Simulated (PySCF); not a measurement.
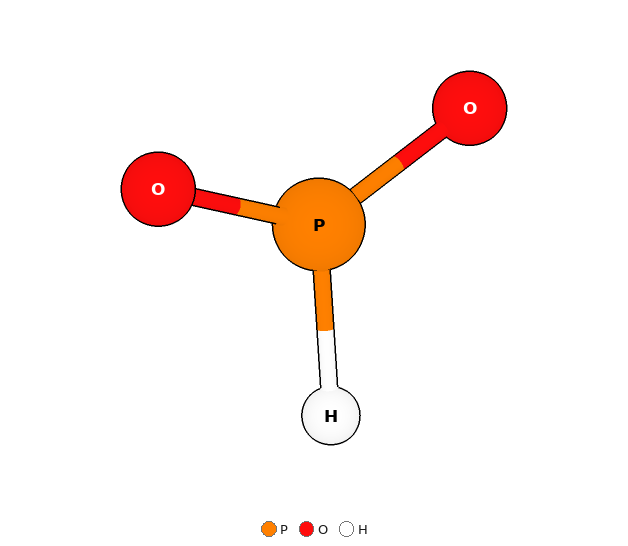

Harmonic vibrations computed with RKS-based PBE0, P def2-TZVP, O def2-TZVP, H def2-TZVP; non-relativistic; density fitting (PySCF 2.14.0) at a stationary point of the same level.

Minimum or transition state?

Answer. A minimum: no imaginary frequency, and the lowest mode lies at 467 cm⁻¹.

How many vibrational modes are there, and where do they lie?

Answer. 6 modes: 467, 625, 998, 1179, 1502, 2481 cm⁻¹.

Timing: the PySCF run behind this (4 atoms in its input) took 72 s of wall time on 4 threads (processor not recorded).
